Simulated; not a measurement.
## Run report: Pr³⁺, atomic calculation

- system: the Pr³⁺ ion in the configuration [Kr] 4d10 4f2.25 5s2 5p5.75 (4f: 2.25 up, 0 down, 5p: 3 up, 2.75 down).
- method: scalar-relativistic Kohn-Sham, PBE, spin-polarised, spherical densities, finite nucleus (the in-house radial solver)

### Key numbers

```tsv
quantity	value
outcome	converged
total energy	−9235.3456 hartree
kinetic energy	9807.8930 hartree
electron–nucleus energy	−22346.6066 hartree
Hartree energy	3518.2848 hartree
exchange–correlation energy	−214.916904 hartree
radius at density 0.001 e/bohr³	3.43 bohr
SCF iterations	15
hardware	1 CPU thread, shared host
```

### Input file
```
Z 59
configuration [Kr] 4d10 4f2.25 5s2 5p5.75
relativity scalar-relativistic
functional pbe,pbe
spin polarised
nucleus finite rms 4.8919 fm
c 137.035999084
```

Energies in input and log are in hartree, lengths in bohr (the nuclear radius in fm).

### Output
```
1s      1   1.0000       -1537.62727478
2s      1   1.0000        -248.26940171
2p      1   3.0000        -222.26679331
3s      1   1.0000         -54.42806239
3p      1   3.0000         -46.19101675
3d      1   5.0000         -34.62124534
4s      1   1.0000         -11.70272013
4p      1   3.0000          -9.00789960
4d      1   5.0000          -5.15131150
4f      1   2.2500          -1.08738320
5s      1   1.0000          -2.41596360
5p      1   3.0000          -1.73374420
1s      2   1.0000       -1537.62668643
2s      2   1.0000        -248.26897072
2p      2   3.0000        -222.26622663
3s      2   1.0000         -54.40499903
3p      2   3.0000         -46.16798950
3d      2   5.0000         -34.60328435
4s      2   1.0000         -11.63803288
4p      2   3.0000          -8.94258651
4d      2   5.0000          -5.08508914
4f      2   0.0000          -1.02592119
5s      2   1.0000          -2.36812713
5p      2   2.7500          -1.69494201
Etot -9235.345632066925
Ekin 9807.893037296224
Encl -22346.60660169981
Eh 3518.2848363822113
Exc -214.91690404555274
err 1.03115328946616e-08
it 15
```

### Slater integrals of the outer shells (hartree)

| integral | value |
| --- | --- |
| F0(4f,4f) | 0.9092 |
| F2(4f,4f) | 0.4245 |
| F4(4f,4f) | 0.2647 |
| F6(4f,4f) | 0.1900 |
| F0(4f,5p) | 0.6278 |
| F2(4f,5p) | 0.2355 |
| G2(4f,5p) | 0.1355 |
| G4(4f,5p) | 0.1030 |
| F0(4f,5s) | 0.6935 |
| G3(4f,5s) | 0.1501 |
| F0(4f,4d) | 1.0448 |
| F2(4f,4d) | 0.4917 |
| F4(4f,4d) | 0.3117 |
| G1(4f,4d) | 0.5804 |
| G3(4f,4d) | 0.3611 |
| G5(4f,4d) | 0.2544 |
| F0(5p,5p) | 0.5359 |
| F2(5p,5p) | 0.2907 |
| F0(5p,5s) | 0.5693 |
| G1(5p,5s) | 0.3835 |

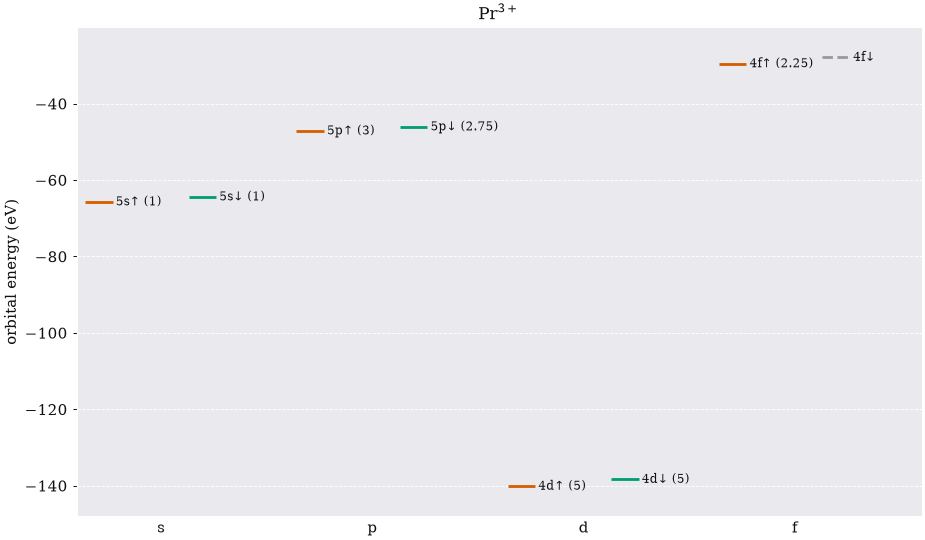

**Figure 1.** The outer levels are drawn (occupations in brackets, up spins at the left of each column and down spins at the right, empty levels dashed). The highest occupied level is 4f up at −29.6 eV. The highest 5 occupied levels, from the top down, are 4f up (−29.6 eV), 5p down (−46.1 eV), 5p up (−47.2 eV), 5s down (−64.4 eV), 5s up (−65.7 eV). The lowest empty level drawn is 4f down at −27.9 eV. The largest exchange splitting (down less up) among the shells drawn in both spins is that of 4d, 1.80 eV.

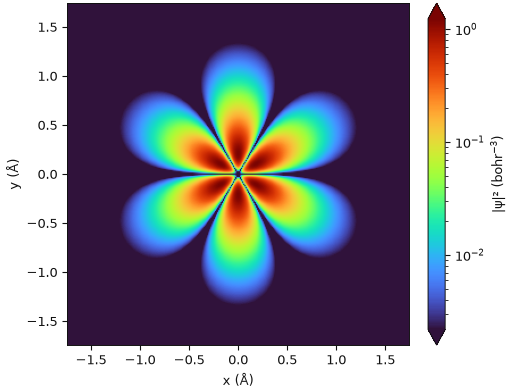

**Figure 2.** One occupied orbital of up spin is shown. In the xy plane through the nucleus, the colour gives |ψ|² on a logarithmic scale. (1 bohr = 0.529 Å.) The radial function comes from the spherical calculation and is multiplied by a real spherical harmonic; the overall sign is chosen so that the largest lobe of P(r) is positive; at the scalar-relativistic level it is the large component. It is 4f(y(3x²−y²)) of up spin. It has three nodal planes that hold the z axis and no radial node. The maximum of P² lies at 0.680 bohr, ⟨r⟩ = 1.02 bohr, 90 % of the charge lies within 1.74 bohr, and the eigenvalue is −29.6 eV, with 2.25 electrons in the shell for this spin.

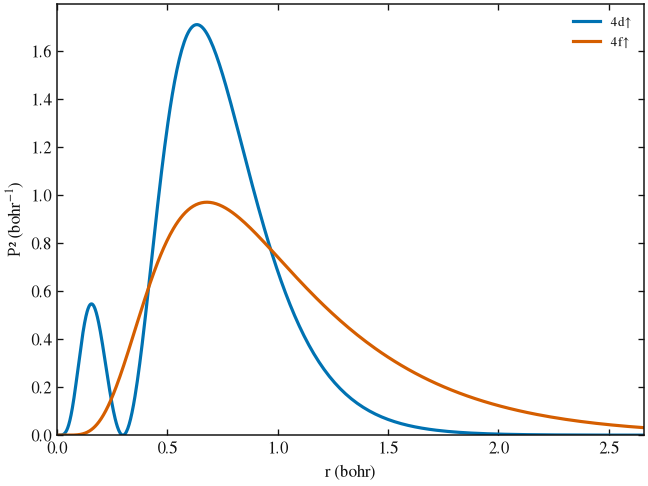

**Figure 3.** The radial probability densities P² of 4d up and 4f up. 4d up: outer maximum at 0.635 bohr, ⟨r⟩ = 0.724 bohr, 1 node, eigenvalue −140.2 eV; 4f up: outer maximum at 0.680 bohr, ⟨r⟩ = 1.02 bohr, 0 nodes, eigenvalue −29.6 eV.

Time and hardware: the run behind this needed 0.22 s on one thread (processor not recorded).
